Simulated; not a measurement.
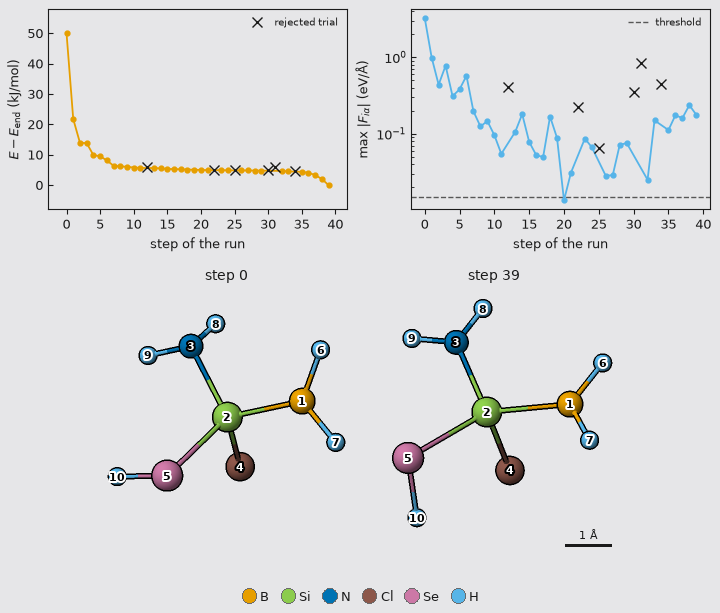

First and last geometry of a relaxation of BSiNH5SeCl, with the history of the run. Style: ball-and-stick. Shown at a tilt.

The run was meant to prepare an end point of a later path (torsion) calculation, from a guessed geometry; whether the relaxed structure still is that end point isn't judged here.

Method: RKS PBE0-D4/def2-mTZVP.

Input file:
```yaml
crystal:
  periodic: [false, false, false]
  atoms:
    - { symbol: B, position_ang: [-1.1591, 1.0476, -0.2421] }
    - { symbol: Si, position_ang: [0.1841, -0.2477, -0.0933] }
    - { symbol: "N", position_ang: [0.1859, -0.8783, 1.5662] }
    - { symbol: Cl, position_ang: [-0.116, -1.7988, -1.4352] }
    - { symbol: Se, position_ang: [2.2043, 0.6969, -0.6002] }
    - { symbol: H, position_ang: [-1.8767, 1.3794, 0.6795] }
    - { symbol: H, position_ang: [-1.3587, 1.638, -1.2832] }
    - { symbol: H, position_ang: [-0.6546, -1.3475, 1.7302] }
    - { symbol: H, position_ang: [0.9635, -1.5983, 1.6516] }
    - { symbol: H, position_ang: [2.89381, -0.6164, -0.37302] }
basis:
  gaussian: { orbitals: def2-mTZVP }
hamiltonian:
  xc: pbe0
  dispersion: d4
relax:
  f_tol: 0.015
  max_steps: 40
```

Launched with:
```bash
dft run input.yaml --threads 2 --pin off --max-ram 3072MiB --backend cpu --events-out ev --progress --plain --runs-dir out
```

Q: Read the history and describe the run.

A: The relaxation stopped without meeting its thresholds, so the last structure isn't shown to be converged. It used up its limit of 40 steps. The atom that moves furthest after the best rigid fit is H10 (1.15 Å). By element the largest moves are H 1.15 Å, Se 0.73 Å, Si 0.20 Å, Cl 0.17 Å, N 0.11 Å, B 0.08 Å. Near-neighbour distances that change, for instance: B1–Si2 1.872 → 1.999 Å, Si2–N3 1.775 → 1.707 Å, N3–H9 1.063 → 1.011 Å, Si2–Cl4 2.073 → 2.110 Å. Bond angles that change, for instance: B1–Si2–Cl4 111.3° → 98.5°, Si2–N3–H9 108.4° → 120.9°, Si2–N3–H8 109.1° → 121.0°. Among other motions, groups turn about Si2–Se5 by about 75°, B1–Si2 by about 30°. The energy falls by 50.1 kJ/mol in 33 accepted moves (39 points after the start). Largest force component: 3.3 eV/Å at the start, 0.18 eV/Å at the end. The line search rejected the trial steps at points 12, 22, 25, 30, 31, 34 of the run, counted from 0. The forces were under the threshold at step 20 (counted from 0), but the run went on from there.

| step | E − E(0), kJ/mol | largest force component, eV/Å | note |
| --- | --- | --- | --- |
| 0 | 0.00 | 3.2673 |  |
| 1 | -28.32 | 0.9917 |  |
| 2 | -36.14 | 0.4388 |  |
| 3 | -36.24 | 0.7762 |  |
| 4 | -40.18 | 0.3111 |  |
| 5 | -40.56 | 0.3809 |  |
| 6 | -41.94 | 0.5736 |  |
| 7 | -43.68 | 0.1968 |  |
| 8 | -43.90 | 0.1254 |  |
| 9 | -44.04 | 0.1469 |  |
| 10 | -44.27 | 0.0963 |  |
| 12 | -44.06 | 0.4149 | rejected |
| 13 | -44.46 | 0.1063 |  |
| 15 | -44.74 | 0.0787 |  |
| 16 | -44.79 | 0.0532 |  |
| 18 | -44.95 | 0.1683 |  |
| 19 | -45.01 | 0.0887 |  |
| 21 | -45.14 | 0.0312 |  |
| 22 | -45.05 | 0.2246 | rejected |
| 24 | -45.20 | 0.0668 |  |
| 25 | -45.20 | 0.0659 | rejected |
| 27 | -45.25 | 0.0289 |  |
| 28 | -45.28 | 0.0716 |  |
| 30 | -45.21 | 0.3474 | rejected |
| 31 | -44.24 | 0.8536 | rejected |
| 33 | -45.56 | 0.1501 |  |
| 34 | -45.36 | 0.4447 | rejected |
| 36 | -46.01 | 0.1754 |  |
| 37 | -46.76 | 0.1608 |  |
| 39 | -50.08 | 0.1774 |  |

Cost: the PBE0-D4/def2-mTZVP relaxation behind this (10 atoms in its input) lasted 2.8 min of wall time on 2 threads of Intel Xeon Platinum 8488C (Sapphire Rapids), with a peak memory of 0.38 GiB. The host was shared with other jobs. The program was a development build.
